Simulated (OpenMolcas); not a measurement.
# Pt⁵⁺ with 6 ligands (chloride): CASSCF and CASPT2 levels and susceptibility

Aim: the ligand-field states of Pt⁵⁺ in this surrounding, its lowest levels with spin-orbit coupling and its magnetic susceptibility.

Method: state-averaged CASSCF and CASPT2, spin-orbit coupling by RASSI with atomic mean-field integrals. Code: OpenMolcas 26.06.

## Step 1: What is computed

```
Species                           : Pt⁵⁺ (platinum, Z = 78, 73 electrons)
Basis                             : ANO-RCC-VTZP [8s7p5d3f1g], 192 functions with the ligands
Scalar Hamiltonian                : DKH2, point nucleus
Inactive shells                   : 1s 2s 2p 3s 3p 3d 4s 4p 4d 4f 5s 5p of the metal, and all ligand shells
Active space                      : 5 electrons in 5 orbitals (5d)
Some configurations of this space : 5d⁵
Orbitals                          : optimised for each spin and parity, averaged over all roots
```

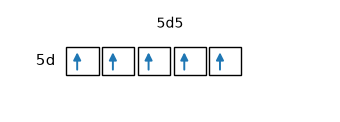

Occupation of the outer shells (arrows by Hund's rule).

Pt⁵⁺ is taken with 6 ligands (chloride) in octahedron coordination (Oh) at 2.33 Å. A charge of +0.167 e stands 2.4 Å behind each ligand. Ligand basis ANO-RCC-VDZP. The distances are assumed, not relaxed.

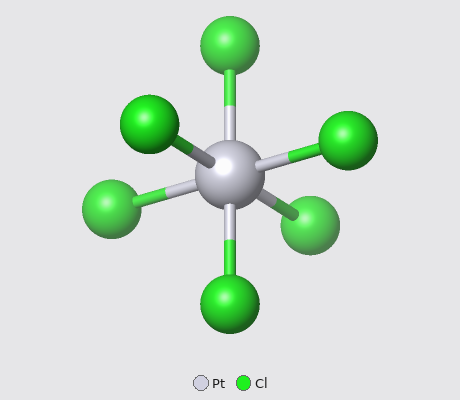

The cluster treated with basis functions (platinum light grey, chlorine green); what lies farther out is not drawn.

```xyz
7

Pt    0.0000    0.0000    0.0000
Cl    2.3300    0.0000    0.0000
Cl    0.0000    2.3300    0.0000
Cl   -2.3300    0.0000    0.0000
Cl    0.0000   -2.3300    0.0000
Cl    0.0000    0.0000    2.3300
Cl    0.0000    0.0000   -2.3300
```

Each step is its own input file, run in one work folder so that later steps find the files of earlier ones. Labels, J, g values, rates, χT and fits are worked out afterwards by a script from the matrices that RASSI stores. The input lists half of the charges; inversion (Group=XYZ) makes the rest.

## Step 2: GATEWAY and SEWARD: basis and integrals

The input, a.inp:

```
&GATEWAY
Coord
7

Pt 0.0 0.0 0.0
Cl 2.330000 0.000000 0.000000
Cl 0.000000 2.330000 0.000000
Cl -2.330000 0.000000 0.000000
Cl 0.000000 -2.330000 0.000000
Cl 0.000000 0.000000 2.330000
Cl 0.000000 0.000000 -2.330000
Basis=Pt.ANO-RCC-VTZP,Cl.ANO-RCC-VDZP
Group=XYZ
NoMove
AngMom=0.0 0.0 0.0
AMFI
RICD
XField
3 Angstrom 0
4.730000 0.000000 0.000000 0.166667
0.000000 4.730000 0.000000 0.166667
0.000000 0.000000 4.730000 0.166667
&SEWARD
```

Command:

```sh
OMP_NUM_THREADS=1 MOLCAS_MEM=2457 MOLCAS_PROJECT=a pymolcas a.inp > a.log
```

Output:

```text
Basis set label: PT.ANO-RCC...8S7P5D3F1G.

      Electronic valence basis set:
      ------------------
      Associated Effective Charge  78.000000 au
      Associated Actual Charge     78.000000 au
      Nuclear Model: Point charge

      Shell  nPrim  nBasis  Cartesian Spherical Contaminant
         s      24       8        X
         p      21       7        X
         d      15       5                 X
         f      11       3                 X
         g       4       1                 X
                  Relativistic Douglas-Kroll-Hess integrals:
                    - DKH order of Hamiltonian: 2
                    - DKH order of Properties : 0
                  Atomic mean-field integrals
```

## Step 3: Reference wave functions, sextets of even parity, 1 root

The input, a.inp:

```
&RASSCF
FileOrb=start.orb
Symmetry=1
Spin=6
nActEl=5 0 0
Inactive=42 46
Ras2=5 0
CIRoot=1 1 1
SDav=1
CIMx=300
Iter=150 100
PrWF=0.3
OrbListing=Nothing
MaxOrb=0
LevShft=1.0
>>> COPY $Project.JobIph JOB001
```

start.orb holds start orbitals that the driver prepared beforehand, or those of the step before.

Output (excerpt; [...] marks lines left out):

```text
[...]
      Number of active orbitals                  5
[...]
      Spin quantum number                      2.5
[...]
      Active orbitals                            5   0
[...]
      Number of CSFs                             1
      Number of root(s) required                 1
[...]
      Convergence after 23 iterations
[...]
      Natural orbitals and occupation numbers for root  1
      sym 1:   1.000000   1.000000   1.000000   1.000000   1.000000
::    RASSCF root number  1 Total energy: -21161.54708047
```

## Step 4: CASSCF: quartets of even parity, 24 roots

The input, a.inp:

```
&RASSCF
FileOrb=start.orb
Symmetry=1
Spin=4
nActEl=5 0 0
Inactive=42 46
Ras2=5 0
CIRoot=24 24 1
SDav=24
CIMx=300
Iter=150 100
PrWF=0.3
OrbListing=Nothing
MaxOrb=0
LevShft=1.0
>>> COPY $Project.JobIph JOB002
```

Output (excerpt; [...] marks lines left out):

```text
[...]
      Number of active orbitals                  5
[...]
      Spin quantum number                      1.5
[...]
      Active orbitals                            5   0
[...]
      Number of CSFs                            24
      Number of root(s) required                24
[...]
      Convergence after 14 iterations
[...]
      Natural orbitals and occupation numbers for root  1
      sym 1:   1.000080   1.997476   0.002524   1.000010   0.999910
      Natural orbitals and occupation numbers for root  2
      sym 1:   1.000442   1.000384   0.002955   1.997044   0.999175
      Natural orbitals and occupation numbers for root  3
      sym 1:   1.997037   1.000386   0.999167   1.000449   0.002962
::    RASSCF root number  1 Total energy: -21161.61924651
::    RASSCF root number  2 Total energy: -21161.61924651
::    RASSCF root number  3 Total energy: -21161.61924651
[...]
::    RASSCF root number 21 Total energy: -21161.34168486
::    RASSCF root number 22 Total energy: -21161.31852307
::    RASSCF root number 23 Total energy: -21161.31852307
::    RASSCF root number 24 Total energy: -21161.31852307
```

## Step 5: CASSCF: doublets of even parity, 75 roots

The input, a.inp:

```
&RASSCF
FileOrb=start.orb
Symmetry=1
Spin=2
nActEl=5 0 0
Inactive=42 46
Ras2=5 0
CIRoot=75 75 1
SDav=75
CIMx=300
Iter=150 100
PrWF=0.3
OrbListing=Nothing
MaxOrb=0
LevShft=1.0
>>> COPY $Project.JobIph JOB003
```

Command:

```sh
OMP_NUM_THREADS=1 MOLCAS_MEM=2457 MOLCAS_PROJECT=a pymolcas a.inp > a.log
```

Output (excerpt; [...] marks lines left out):

```text
[...]
      Number of active orbitals                  5
[...]
      Spin quantum number                      0.5
[...]
      Active orbitals                            5   0
[...]
      Number of CSFs                            75
      Number of root(s) required                75
[...]
      Convergence after 16 iterations
[...]
      Natural orbitals and occupation numbers for root  1
      sym 1:   1.993571   1.993556   1.004025   0.002239   0.006609
      Natural orbitals and occupation numbers for root  2
      sym 1:   1.993555   1.993570   1.004026   0.006611   0.002239
      Natural orbitals and occupation numbers for root  3
      sym 1:   1.993479   1.004118   1.993478   0.002231   0.006694
::    RASSCF root number  1 Total energy: -21161.71906903
::    RASSCF root number  2 Total energy: -21161.71906903
::    RASSCF root number  3 Total energy: -21161.71906903
[...]
::    RASSCF root number 27 Total energy: -21161.45650281
::    RASSCF root number 28 Total energy: -21161.44891734
::    RASSCF root number 29 Total energy: -21161.44891734
::    RASSCF root number 30 Total energy: -21161.44891734
```

## Step 6: RASSI: spin-orbit coupling between the states

The input, a.inp:

```
&RASSI
NrOfJobIphs=3 1 24 75
1
1 2 3 4 5 6 7 8 9 10 11 12 13 14 15 16 17 18 19 20 21 22 23 24
1 2 3 4 5 6 7 8 9 10 11 12 13 14 15 16 17 18 19 20 21 22 23 24 25 26 27
28 29 30 31 32 33 34 35 36 37 38 39 40 41 42 43 44 45 46 47 48 49 50 51
52 53 54 55 56 57 58 59 60 61 62 63 64 65 66 67 68 69 70 71 72 73 74 75
IphNames
JOB001
JOB002
JOB003
EJob
SpinOrbit
DIPRint=1.0
SOCoupling=1000.0
Subsets=2
Property=9
'ANGMOM' 1 'ANGMOM' 2 'ANGMOM' 3 'MLTPL  1' 1 'MLTPL  1' 2 'MLTPL  1' 3
'AMFI' 1 'AMFI' 2 'AMFI' 3
SOProperty=3
'ANGMOM' 1 'ANGMOM' 2 'ANGMOM' 3
```

Output (excerpt; [...] marks lines left out):

```text
SPIN-FREE ENERGIES:
  (Shifted by EMIN (a.u.) =     -21161.7190690348)
 SF State       Relative EMIN(au)   Rel lowest level(eV)    D:o, cm**(-1)
    26             0.0000000000        0.0000000000              0.0000
    27             0.0000000000        0.0000000000              0.0000
    28             0.0000000005        0.0000000139              0.0001
     2             0.0998225237        2.7163092485          21908.5116
     3             0.0998225237        2.7163092485          21908.5116
     4             0.0998225242        2.7163092630          21908.5117
     6             0.1227838526        3.3411188389          26947.9408
     5             0.1227838526        3.3411188389          26947.9408
     7             0.1227838532        3.3411188529          26947.9409
    29             0.1251507964        3.4055266610          27467.4249
[...]
Eigenvalues of complex Hamiltonian:
   -----------------------------------
  (Shifted by EMIN (a.u.) =     -21161.7190690348)
 SO State       Relative EMIN(au)   Rel lowest level(eV)    D:o, cm**(-1)
     1            -0.0228648611        0.0000000000              0.0000
     2            -0.0228648611        0.0000000000              0.0000
     3             0.0017698031        0.6703433643           5406.6839
     4             0.0017698031        0.6703433643           5406.6839
     5             0.0017698034        0.6703433729           5406.6839
     6             0.0017698034        0.6703433729           5406.6839
     7             0.0829528461        2.8794465038          23224.3023
     8             0.0829528461        2.8794465038          23224.3023
     9             0.0829528464        2.8794465121          23224.3024
    10             0.0829528464        2.8794465121          23224.3024
    11             0.0910052956        3.0985648163          24991.6107
[...]
```

These steps took 2.3 min in all on 1 thread of Intel Xeon Platinum 8488C (Sapphire Rapids), shared host.

Spin-free states:

| state | degeneracy | E (cm-1) |
| --- | --- | --- |
| doublet | 3 | 0 |
| quartet | 3 | 21909 |
| quartet | 3 | 26948 |
| 2T1 | 3 | 27467 |
| doublet | 1 | 28273 |
| doublet | 3 | 28629 |
| 2E | 2 | 30651 |
| 2T2 | 3 | 34079 |
| doublet | 3 | 34127 |
| 6A1 | 1 | 37747 |
| doublet | 1 | 39303 |
| 2E | 2 | 42835 |
| quartet | 1 | 49031 |
| 4E | 2 | 50657 |
| 4T2 | 3 | 52817 |
| 4E | 2 | 53439 |
| 2A2 | 1 | 55020 |
| 2E | 2 | 56809 |
| doublet | 3 | 57627 |
| 4T1 | 3 | 58068 |
| doublet | 3 | 59291 |
| doublet | 3 | 59666 |
| doublet | 1 | 60982 |
| quartet | 1 | 61261 |

With spin-orbit coupling:

```json
{"E (cm-1)": "0.0", "Degeneracy": "2", "Label": "", "2S+1": "2", "g": "1.75 1.75 1.75"}
{"E (cm-1)": "5407", "Degeneracy": "4", "Label": "Γ8", "2S+1": "2", "g": ""}
{"E (cm-1)": "23224", "Degeneracy": "4", "Label": "Γ8", "2S+1": "4", "g": ""}
{"E (cm-1)": "24992", "Degeneracy": "2", "Label": "Γ7", "2S+1": "4", "g": "2.01 2.01 2.01"}
{"E (cm-1)": "26064", "Degeneracy": "4", "Label": "Γ8", "2S+1": "4", "g": ""}
{"E (cm-1)": "27126", "Degeneracy": "2", "Label": "Γ6", "2S+1": "4", "g": "2.92 2.92 2.92"}
{"E (cm-1)": "29636", "Degeneracy": "4", "Label": "Γ8", "2S+1": "2", "g": ""}
{"E (cm-1)": "30275", "Degeneracy": "2", "Label": "", "2S+1": "4", "g": "2.09 2.09 2.09"}
{"E (cm-1)": "30315", "Degeneracy": "2", "Label": "", "2S+1": "4", "g": "1.40 1.40 1.40"}
{"E (cm-1)": "30481", "Degeneracy": "4", "Label": "Γ8", "2S+1": "4", "g": ""}
{"E (cm-1)": "31299", "Degeneracy": "4", "Label": "Γ8", "2S+1": "4", "g": ""}
{"E (cm-1)": "31924", "Degeneracy": "2", "Label": "", "2S+1": "2", "g": "0.91 0.91 0.91"}
{"E (cm-1)": "32797", "Degeneracy": "2", "Label": "", "2S+1": "2", "g": "0.21 0.21 0.21"}
{"E (cm-1)": "34654", "Degeneracy": "4", "Label": "Γ8", "2S+1": "2", "g": ""}
{"E (cm-1)": "35257", "Degeneracy": "2", "Label": "", "2S+1": "2", "g": "1.03 1.03 1.03"}
{"E (cm-1)": "36119", "Degeneracy": "4", "Label": "Γ8", "2S+1": "2", "g": ""}
{"E (cm-1)": "37268", "Degeneracy": "4", "Label": "Γ8", "2S+1": "2", "g": ""}
{"E (cm-1)": "39175", "Degeneracy": "2", "Label": "", "2S+1": "2", "g": "1.02 1.02 1.02"}
{"E (cm-1)": "39734", "Degeneracy": "4", "Label": "Γ8", "2S+1": "2", "g": ""}
{"E (cm-1)": "40491", "Degeneracy": "2", "Label": "", "2S+1": "2", "g": "0.05 0.05 0.05"}
{"E (cm-1)": "42804", "Degeneracy": "2", "Label": "Γ7", "2S+1": "6", "g": "3.17 3.17 3.17"}
{"E (cm-1)": "42830", "Degeneracy": "4", "Label": "Γ8", "2S+1": "6", "g": ""}
{"E (cm-1)": "44062", "Degeneracy": "2", "Label": "", "2S+1": "2", "g": "1.88 1.88 1.88"}
{"E (cm-1)": "48188", "Degeneracy": "4", "Label": "Γ8", "2S+1": "2", "g": ""}
```

The table of states holds 24 of 43 computed; the rest, higher up, is left out. Principal g values are given for doublets only; a zero marks a field direction without first-order Zeeman splitting.

Powder χT (cm³ K/mol): 0.29 at 2 K, 0.29 at 5 K, 0.29 at 10 K, 0.29 at 20 K, 0.30 at 50 K, 0.31 at 100 K, 0.31 at 150 K, 0.32 at 200 K, 0.33 at 250 K, 0.34 at 300 K.

A ligand-field fit to the states below 45000 cm-1 gives 10Dq = 29958 cm-1, B = 522 cm-1 and C = 1491 cm-1 (C/B = 2.86), with a deviation of 836 cm-1.

The orbitals of the open shell are 50 to 62 % metal; the Mulliken charge of the metal is +0.49 e.

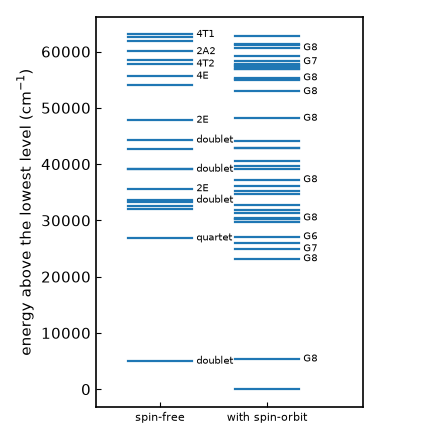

The states in the field without (left) and with (right) spin-orbit coupling.

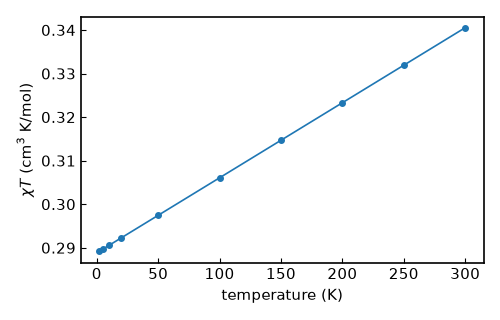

χT against temperature.

(Continued in part 2 of 2.)
